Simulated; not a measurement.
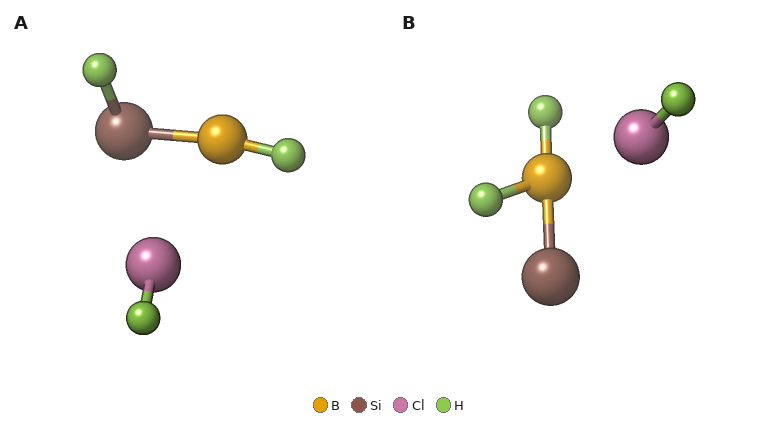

2 stationary structures of one formula. State: charge −1, singlet. Geometries: PBE-D4/def2-SVPD. Electronic energies: PBE-D4/def2-SVPD, without zero-point energy. No frequency run is at hand to confirm each as a minimum.

> Which structure is the most stable?

B is lowest (C1); A lies 64.3 kJ/mol above it (C1).

Of two timed runs behind this (inputs of 6 atoms), the shorter took 29 s of wall time and the longer 32 s, on 2 threads of Arm Neoverse V2. The hosts were shared, and the program was a development build.
